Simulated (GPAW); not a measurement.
## Si K ELNES/XANES of YSi2 (P6/mmm) from DFT

Aim: the near-edge shape at the Si K edge of YSi2 (P6/mmm), and what the core hole does to it.

Main program and level: GPAW 26.7.0; X-ray absorption from dipole matrix elements to empty bands, plane-wave PAW LDA.

## 1. Starting point

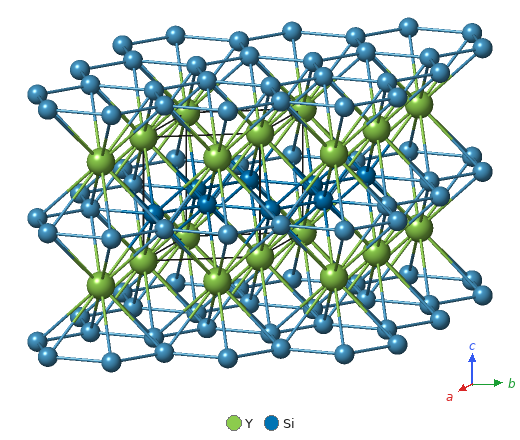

The cell as given, slightly off an axis (yttrium green, silicon blue). 2×2×1 cells are drawn. Some periodic images of atoms are drawn too.

## 2. Ground state of the crystal

The ground state comes first: it tells whether the system has a gap, which decides how the excited electron is treated.

Input file scf.py:

```python
import numpy as np
from ase import Atoms
from ase.parallel import parprint, paropen
from gpaw import GPAW, PW, FermiDirac, Mixer, MixerDif, setup_paths
from gpaw.test import gen
setup_paths.insert(0, '.')
gen('Si', name='nch1s', xcname='LDA', corehole=(1, 0, 0), write_xml=True)
from gpaw.mpi import world
world.barrier()

atoms = Atoms('YSi2',
    cell=[[3.85, 0, 0],
     [-1.925, 3.3341978, 0],
     [0, 0, 4.14]],
    scaled_positions=[[0, 0, 0],
     [0.66666667, 0.33333333, 0.5],
     [0.33333333, 0.66666667, 0.5]],
    pbc=True)
atoms.calc = calc = GPAW(legacy_gpaw=True, mode=PW(430, force_complex_dtype=True), xc='LDA', setups={1: 'nch1s'},
    kpts={'size': (7, 7, 6), 'gamma': True}, occupations=FermiDirac(0.05),
    charge=0, mixer=Mixer(0.1, 5, 50), maxiter=150,
    convergence={'density': 0.0001, 'eigenstates': 1e-6}, txt='scf.txt')
energy = atoms.get_potential_energy() + calc.get_reference_energy()
ef = calc.get_fermi_level()
out = dict(energy=energy, fermi=ef, forces=atoms.get_forces().tolist())
parprint(f'all-electron energy {energy:.4f} eV, Fermi level {ef:.4f} eV')
ev = np.array([[calc.get_eigenvalues(k, s) for k in range(len(calc.get_ibz_k_points()))] for s in range(calc.get_number_of_spins())])
out['homo'], out['lumo'], out['counts'] = ev[ev < ef].max(), ev[ev > ef].min(), sorted(set((ev < ef).sum((0, 2)).tolist()))
out['filled'] = (ev[:, 0] < ef).sum(1).tolist()
import json
with paropen('out.json', 'w') as f:
    json.dump(out, f)
```

Run with:

```bash
OMP_NUM_THREADS=1 mpirun -n 4 gpaw python scf.py
```

Numbers of over 12 decimals in the logs are rounded to 6 here.

Log:

```text
Input parameters:
  convergence: {density: 0.0001,
                eigenstates: 1e-06}
  kpts: {gamma: True,
         size: (7, 7, 6)}
  maxiter: 150
  mixer: {backend: pulay,
          beta: 0.1,
          method: separate,
          nmaxold: 5,
          weight: 50}
  mode: {ecut: 430.0,
         force_complex_dtype: True,
         name: pw}
  occupations: {fixmagmom: False,
                name: fermi-dirac,
                width: 0.05}
  setups: {1: nch1s}

Initialize ...

[... PAW data sets ...]

Reference energy: -107705.312797  # eV

Spin-paired calculation

[... convergence settings ...]
Symmetries present (total): 4
  [... symmetry matrices ...]

294 k-points: 7 x 7 x 6 Monkhorst-Pack grid + [0.000000,0.000000,1/12]
64 k-points in the irreducible part of the Brillouin zone
       k-points in crystal coordinates                weights
   0:     0.00000000    0.00000000    0.00000000          1/294
   1:     0.00000000    0.00000000    0.16666667          2/294
   2:     0.00000000    0.00000000    0.33333333          2/294
   3:     0.00000000    0.00000000    0.50000000          1/294
   4:     0.00000000    0.14285714    0.00000000          2/294
   5:     0.00000000    0.14285714    0.16666667          4/294
   6:     0.00000000    0.14285714    0.33333333          4/294
   7:     0.00000000    0.14285714    0.50000000          2/294
   8:     0.00000000    0.28571429    0.00000000          2/294
   9:     0.00000000    0.28571429    0.16666667          4/294
          ...
  63:     0.42857143    0.42857143    0.50000000          4/294

Wave functions: Plane wave expansion
  Cutoff energy: 430.000 eV
  Number of coefficients (min, max): 1056, 1105
  Pulay-stress correction: 0.000000 eV/Ang^3 (de/decut=0.000000)
  Using FFTW library
  Wavefunction extrapolation:
    Improved wavefunction reuse through dual PAW basis

Occupation numbers: Fermi-Dirac:
  width: 0.0500  # eV

Eigensolver
   Davidson(niter=2)

Densities:
  Coarse grid: 20*20*20 grid
  Fine grid: 40*40*40 grid
  Total Charge: 0.000000

Density mixing:
  Method: separate
  Backend: pulay
  Linear mixing parameter: 0.1
  old densities: 5
  Width of damping distribution: 1.1
  Damping of long wavelength oscillations: 50

[... Hamiltonian set-up ...]
Number of atoms: 3
Number of atomic orbitals: 21
Number of bands in calculation: 16
Number of valence electrons: 19
Bands to converge: occupied

... initialized

Initializing position-dependent things.

Density initialized from atomic densities
Creating initial wave functions:
  16 bands from LCAO basis set

         Si  Si

       Y

Atomic positions and initial magnetic moments

Positions:
   0 Y      0.000000    0.000000    0.000000    ( 0.0000,  0.0000,  0.0000)
   1 Si     1.925000    1.111399    2.070000    ( 0.0000,  0.0000,  0.0000)
   2 Si    -0.000000    2.222799    2.070000    ( 0.0000,  0.0000,  0.0000)

Unit cell:
           periodic     x           y           z      points  spacing
  1. axis:    yes    3.850000    0.000000    0.000000    20     0.1667
  2. axis:    yes   -1.925000    3.334198    0.000000    20     0.1667
  3. axis:    yes    0.000000    0.000000    4.140000    20     0.2070

  Lengths:   3.850000   3.850000   4.140000
  Angles:   90.000000  90.000000 120.000000

Effective grid spacing dv^(1/3) = 0.1880

iter:   1   -19.003861
iter:   2   -18.917871   -1.33  -1.20
iter:   3   -18.780894   -1.53  -1.26
iter:   4   -18.839702   -2.17  -1.51
iter:   5   -18.799304   -1.91  -1.44
iter:   6   -18.800389   -2.81  -2.37
iter:   7   -18.798979c  -3.53  -2.64
iter:   8   -18.798791c  -4.66  -2.92
iter:   9   -18.798834c  -4.96  -3.36
iter:  10   -18.798775c  -5.34  -3.38
iter:  11   -18.798776c  -6.82c -4.28c

Converged after 11 iterations.

Dipole moment: (0.000000, -0.000000, -0.000000) |e|*Ang

Energy contributions relative to reference atoms: (reference = -107705.312797)

Kinetic:        +25.422108
Potential:      -18.457572
External:        +0.000000
XC:             -25.525646
Entropy (-ST):   -0.012340
Local:           -0.231497
SIC:             +0.000000
--------------------------
Free energy:    -18.804946
Extrapolated:   -18.798776

Showing only first 2 kpts
 Kpt  Band  Eigenvalues  Occupancy
  0     7      6.21054    2.00000
  0     8      7.32762    2.00000
  0     9      9.30190    1.93004
  0    10     10.50878    0.00000

  1     7      6.09873    2.00000
  1     8      8.65567    2.00000
  1     9      9.47620    0.91590
  1    10      9.55734    0.28581

Fermi level: 9.46777

No gap
No difference between direct/indirect transitions

Forces in eV/Ang:
  0 Y     0.00000   -0.00000    0.00000
  1 Si    0.00000   -0.00001    0.00000
  2 Si    0.00000    0.00001    0.00000
Scalar-relativistic atomic LDA calculation for Si (Silicon, Z=14)
Core hole in 1s state (1s occupation: 2.0)
450 radial gridpoints.
|------------------------------------------------|
|------------------------------------------------|
[... the atom generator's iteration count ...]

Energy contributions:
-------------------------
Kinetic:     +289.200818
XC:           -19.595459
Potential:   -558.407745
-------------------------
Total:       -288.802385

state      eigenvalue         ekin         rmax
-----------------------------------------------
1s^2.0 :   -65.348349    92.179850        0.073
2s^2.0 :    -5.098251    13.047377        0.456
2p^6.0 :    -3.513548    12.237934        0.387
3s^2.0 :    -0.399754     1.628943        1.773
3p^2.0 :    -0.152955     1.030438        2.146
-----------------------------------------------
(units: Bohr and Hartree)

Generating PAW setup
Kinetic energy of the core from tauc = 284.492433
Cutoffs:
rc(s)=2.000
rc(p)=2.000
rc(d)=2.000
rc(vbar)=1.800
rc(comp)=2.000
rc(nct)=2.000

Kinetic energy of the core states: 283.882055
Charge: 0.0
Core electrons: 10.0
Valence electrons: 4.0
Pseudo-core charge: 0.185992
Shape function alpha=2.500
Pseudo-electron charge 4.425116
state    eigenvalue         norm
--------------------------------
3s(2) :    -0.399754     1.114161
*s    :     0.600246
3p(2) :    -0.152955     1.005401
*p    :     0.847045
*d    :     0.000000
--------------------------------

Diagonalizing with gridspacing h=0.050

state   all-electron     PAW
-------------------------------
3s:      -0.399754    -0.399911
3p:      -0.152955    -0.153089
*d:                    0.032715
*f:                    0.069217
-------------------------------
all-electron energy -107724.1116 eV, Fermi level 9.4678 eV
```

Run time: 6.8 s. Hardware: 4 MPI ranks of Arm Neoverse V1, shared host; peak memory 0.17 GiB.

The mesh shows no gap, so the system is treated as a metal and the core electron is put at the Fermi level (neutral cell).

## 3. Spectrum without a core hole, Si atom 2

Without a hole the spectrum is the empty density of states of the right symmetry on the absorber, weighted by matrix elements. It needs only the small cell and serves as the baseline. The data set with a hole of occupation 0 only carries the core orbital.

The absorber has 3 Si at 2.22 Å (trigonal planar, site symmetry -6m2).

Input file xas.py:

```python
import numpy as np
from ase import Atoms
from ase.parallel import parprint, paropen
from gpaw import GPAW, PW, FermiDirac, Mixer, MixerDif, setup_paths
from gpaw.test import gen
setup_paths.insert(0, '.')
gen('Si', name='nch1s', xcname='LDA', corehole=(1, 0, 0), write_xml=True)
from gpaw.mpi import world
world.barrier()

atoms = Atoms('YSi2',
    cell=[[3.85, 0, 0],
     [-1.925, 3.3341978, 0],
     [0, 0, 4.14]],
    scaled_positions=[[0, 0, 0],
     [0.66666667, 0.33333333, 0.5],
     [0.33333333, 0.66666667, 0.5]],
    pbc=True)
atoms.calc = calc = GPAW(legacy_gpaw=True, mode=PW(430, force_complex_dtype=True), xc='LDA', setups={1: 'nch1s'},
    kpts={'size': (10, 10, 8), 'gamma': True}, occupations=FermiDirac(0.1),
    charge=0, mixer=Mixer(0.1, 5, 50), maxiter=150,
    convergence={'density': 0.0001, 'eigenstates': 1e-6}, txt='scf.txt')
energy = atoms.get_potential_energy() + calc.get_reference_energy()
ef = calc.get_fermi_level()
out = dict(energy=energy, fermi=ef, forces=atoms.get_forces().tolist())
parprint(f'all-electron energy {energy:.4f} eV, Fermi level {ef:.4f} eV')
ev = np.array([[calc.get_eigenvalues(k, s) for k in range(len(calc.get_ibz_k_points()))] for s in range(calc.get_number_of_spins())])
out['homo'], out['lumo'], out['counts'] = ev[ev < ef].max(), ev[ev > ef].min(), sorted(set((ev < ef).sum((0, 2)).tolist()))
out['filled'] = (ev[:, 0] < ef).sum(1).tolist()

from ase.units import Ha
from gpaw.xas import dipole_matrix_elements
nb = int(calc.get_number_of_electrons() / 2) + 40
top = nb
nscf = calc.fixed_density(kpts={'size': (8, 8, 7), 'gamma': True},
    convergence={'eigenstates': 1.0}, txt='nscf.txt')
nscf.diagonalize_full_hamiltonian(nbands=nb)
cell = atoms.cell.array
ops = [cell.T @ U.T @ np.linalg.inv(cell.T) for U in nscf.wfs.kd.symmetry.op_scc]
E = np.arange(-25, 34, 0.1)
fwhm = np.interp(E, [4, 25], [0.9, 3.5])
Y, X, zero, highest = 0, 0, 1e9, 1e9
for spin in range(nscf.get_number_of_spins()):
    wfs = nscf.wfs
    mine = wfs.bd.get_slice()  # this rank's bands
    A = dipole_matrix_elements(wfs.setups[1])
    eps = np.zeros((wfs.kd.nibzkpts, nb))
    d = np.zeros((3, A.shape[1], wfs.kd.nibzkpts, nb), complex)
    for kpt in wfs.kpt_u:
        if kpt.s == spin and 1 in kpt.P_ani:
            eps[kpt.k, mine] = kpt.eps_n * Ha
            d[:, :, kpt.k, mine] = (kpt.weight * wfs.nspins / 2) ** 0.5 * np.inner(A, kpt.P_ani[1])
    world.sum(eps)
    world.sum(d)
    T = np.einsum('amkn,bmkn->abkn', d, d.conj()).real
    T = sum(np.einsum('ai,ijkn,bj->abkn', R, T, R) for R in ops) / len(ops)
    empty = eps > ef
    zero, highest = min(zero, eps[empty].min()), min(highest, eps[:, top - 1].min())
    lines = [(eps, T, empty)] if spin == 0 else lines + [(eps, T, empty)]
for eps, T, empty in lines:
    f = np.einsum('aakn->akn', T).reshape(3, -1)
    x = eps.ravel() - zero
    w = np.interp(x, E, fwhm) / 2.35482
    g = np.exp(-0.5 * ((E[:, None] - x) / w) ** 2) / (w * (2 * np.pi) ** 0.5)
    Y = Y + (f * empty.ravel()) @ g.T
    X = X + (f * ~empty.ravel()) @ g.T
out.update(E=E.round(2).tolist(), xas=Y.tolist(), xes=X.tolist(), zero=zero, valid=highest - zero, nk=len(eps), nb=nb)
for i in range(0, len(E), 10):
    parprint(f'{E[i]:7.2f}', *(f'{v:10.3e}' for v in Y[:, i]))
import json
with paropen('out.json', 'w') as f:
    json.dump(out, f)
```

Run with:

```bash
OMP_NUM_THREADS=1 mpirun -n 4 gpaw python xas.py
```

Log:

```text
Input parameters:
  convergence: {density: 0.0001,
                eigenstates: 1e-06}
  kpts: {gamma: True,
         size: (10, 10, 8)}
  maxiter: 150
  mixer: {backend: pulay,
          beta: 0.1,
          method: separate,
          nmaxold: 5,
          weight: 50}
  mode: {ecut: 430.0,
         force_complex_dtype: True,
         name: pw}
  occupations: {fixmagmom: False,
                name: fermi-dirac,
[...]
*p    :     0.847045
*d    :     0.000000
--------------------------------

Diagonalizing with gridspacing h=0.050

state   all-electron     PAW
-------------------------------
3s:      -0.399754    -0.399911
3p:      -0.152955    -0.153089
*d:                    0.032715
*f:                    0.069217
-------------------------------
all-electron energy -107724.0991 eV, Fermi level 9.3245 eV
[...]
32.00  4.326e-06  4.326e-06  4.213e-06
  33.00  3.966e-06  3.966e-06  3.850e-06
[key lines of the parts left out:]
Converged after 11 iterations.
Dipole moment: (0.000000, -0.000000, -0.000000) |e|*Ang
Free energy:    -18.814507
Fermi level: 9.32447
```

Run time: 91 s. Hardware: 4 MPI ranks; peak memory 0.34 GiB; 6.1 min of CPU time.

The Si K spectrum, Si atom 2, no core hole (energy from the lowest empty level; intensity scaled to a mean of 1 over the first 20 eV; polarised curves are means over the symmetry-equivalent atoms):

| E (eV) | isotropic | ε ⊥ c | ε ∥ c |
| --- | --- | --- | --- |
| -2.0 | 0.00 | 0.00 | 0.00 |
| -0.5 | 0.08 | 0.08 | 0.08 |
| 1.0 | 0.55 | 0.59 | 0.47 |
| 2.5 | 0.68 | 0.76 | 0.52 |
| 4.0 | 1.02 | 1.16 | 0.75 |
| 5.5 | 1.13 | 0.82 | 1.75 |
| 7.0 | 1.38 | 1.29 | 1.58 |
| 8.5 | 1.19 | 0.96 | 1.65 |
| 10.0 | 1.21 | 1.12 | 1.40 |
| 11.5 | 1.16 | 1.29 | 0.91 |
| 13.0 | 1.13 | 1.34 | 0.69 |
| 14.5 | 0.90 | 0.95 | 0.81 |
| 16.0 | 0.98 | 1.10 | 0.75 |
| 17.5 | 0.88 | 0.94 | 0.76 |
| 19.0 | 0.84 | 0.85 | 0.82 |
| 20.5 | 0.82 | 0.78 | 0.89 |
| 22.0 | 0.91 | 0.82 | 1.09 |
| 23.5 | 1.13 | 1.11 | 1.17 |
| 25.0 | 1.36 | 1.52 | 1.05 |
| 26.5 | 1.37 | 1.58 | 0.94 |
| 28.0 | 1.20 | 1.33 | 0.94 |
| 29.5 | 1.02 | 1.06 | 0.94 |
| 31.0 | 0.84 | 0.85 | 0.84 |

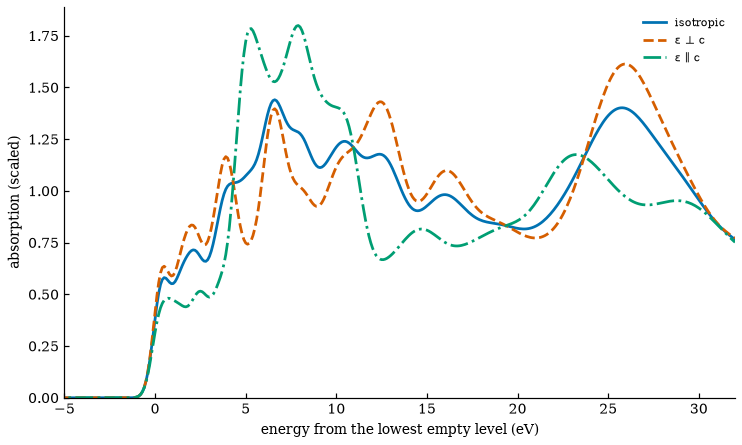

The Si K edge, Si atom 2, no core hole: main maxima at 6.6, 10.5 and 16.0 eV.

Main maxima below 24 eV (height): 0.5 eV (0.58), 2.1 eV (0.71), 6.6 eV (1.44), 10.5 eV (1.24) and 16.0 eV (0.98). A K edge sees empty p states on the absorber.

The same matrix elements for filled bands give the Si K emission of Si atom 2 (ground-state approximation; energy from the lowest empty level, largest value 1):

| E (eV) | emission |
| --- | --- |
| -24.0 | 0.00 |
| -22.5 | 0.01 |
| -21.0 | 0.00 |
| -19.5 | 0.00 |
| -18.0 | 0.00 |
| -16.5 | 0.00 |
| -15.0 | 0.00 |
| -13.5 | 0.00 |
| -12.0 | 0.02 |
| -10.5 | 0.08 |
| -9.0 | 0.11 |
| -7.5 | 0.15 |
| -6.0 | 0.38 |
| -4.5 | 0.90 |
| -3.0 | 0.68 |
| -1.5 | 0.24 |
| 0.0 | 0.20 |
| 1.5 | 0.00 |
| 3.0 | 0.00 |

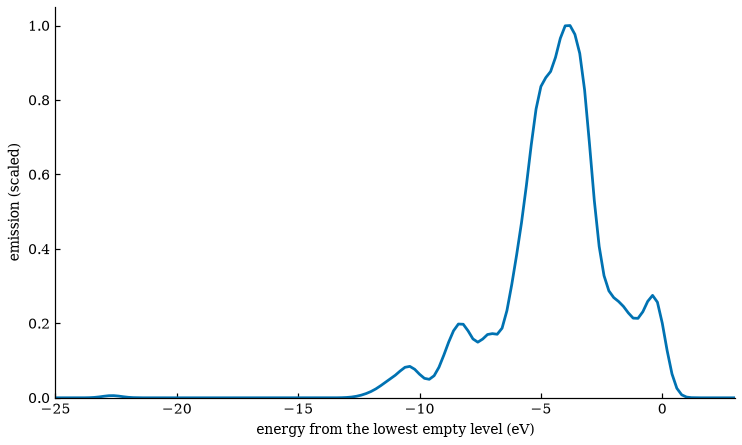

X-ray emission from the filled bands.

Emission maxima: -3.8 eV (1.00) and -0.4 eV (0.28).

## 4. Reference energy of the supercell

The photon energy needs a difference of total energies, so the cell and mesh of the coming hole run are first run without a hole.

Edit scf.py of step 2 so:

```diff
@@ -10,12 +10,27 @@
 
-atoms = Atoms('YSi2',
-    cell=[[3.85, 0, 0],
-     [-1.925, 3.3341978, 0],
-     [0, 0, 4.14]],
+atoms = Atoms('Y6Si12',
+    cell=[[5.775, -3.3341978, 0],
+     [-5.775, -3.3341978, 0],
+     [0, 0, -8.28]],
     scaled_positions=[[0, 0, 0],
+     [0.66666667, 0.33333333, 0],
+     [0, 0, 0.5],
+     [0.33333333, 0.66666667, 0],
      [0.66666667, 0.33333333, 0.5],
-     [0.33333333, 0.66666667, 0.5]],
+     [0.33333333, 0.66666667, 0.5],
+     [0, 0.66666667, 0.75],
+     [0.66666667, 0, 0.75],
+     [0, 0.66666667, 0.25],
+     [0.33333333, 0.33333333, 0.75],
+     [0.66666667, 0, 0.25],
+     [0.33333333, 0.33333333, 0.25],
+     [0.66666667, 0.66666667, 0.75],
+     [0.33333333, 0, 0.75],
+     [0.66666667, 0.66666667, 0.25],
+     [0, 0.33333333, 0.75],
+     [0.33333333, 0, 0.25],
+     [0, 0.33333333, 0.25]],
     pbc=True)
-atoms.calc = calc = GPAW(legacy_gpaw=True, mode=PW(430, force_complex_dtype=True), xc='LDA', setups={1: 'nch1s'},
-    kpts={'size': (7, 7, 6), 'gamma': True}, occupations=FermiDirac(0.05),
+atoms.calc = calc = GPAW(legacy_gpaw=True, mode=PW(430, force_complex_dtype=True), xc='LDA', setups={6: 'nch1s'},
+    kpts={'size': (4, 4, 3), 'gamma': True}, occupations=FermiDirac(0.1),
     charge=0, mixer=Mixer(0.1, 5, 50), maxiter=150,
```

Run with:

```bash
OMP_NUM_THREADS=1 mpirun -n 4 gpaw python scf.py
```

Log:

```text
Input parameters:
  convergence: {density: 0.0001,
                eigenstates: 1e-06}
  kpts: {gamma: True,
         size: (4, 4, 3)}
  maxiter: 150
  mixer: {backend: pulay,
          beta: 0.1,
          method: separate,
          nmaxold: 5,
          weight: 50}
  mode: {ecut: 430.0,
         force_complex_dtype: True,
         name: pw}
  occupations: {fixmagmom: False,
                name: fermi-dirac,
[...]
3s(2) :    -0.399754     1.114161
*s    :     0.600246
3p(2) :    -0.152955     1.005401
*p    :     0.847045
*d    :     0.000000
--------------------------------

Diagonalizing with gridspacing h=0.050

state   all-electron     PAW
-------------------------------
3s:      -0.399754    -0.399911
3p:      -0.152955    -0.153089
*d:                    0.032715
*f:                    0.069217
-------------------------------
all-electron energy -646344.6636 eV, Fermi level 9.3114 eV
[key lines of the parts left out:]
Converged after 13 iterations.
Dipole moment: (-0.000000, -0.000000, -0.000000) |e|*Ang
Free energy:   -112.929944
Fermi level: 9.31137
```

Elapsed: 82 s, on 4 MPI ranks; peak memory 0.38 GiB.

Reference energy: -646344.664 eV with the cores included.

(Continued in part 2 of 3.)

[Banner, clock and machine lines of the logs are left out without a mark of their own.]

[Logs are printed without paths, hosts, clocks, repeated set-up lines and the standing remarks that a program may print on its own settings, such as how far it seeks lower states.]

[Hosts, paths, dates, database ids (printed as entryN), source tags and the programs' standing remarks are cut or masked in the printed files.]

[Lists of maxima count a maximum above −3 eV only where it reaches 4 % of the highest in the window and stands out from its surroundings by 2 % of it (1.5 % where it reaches 55 %); shoulders and weaker maxima are passed over, and of the rest the first, up to two pre-edge ones and the few strongest are named.]
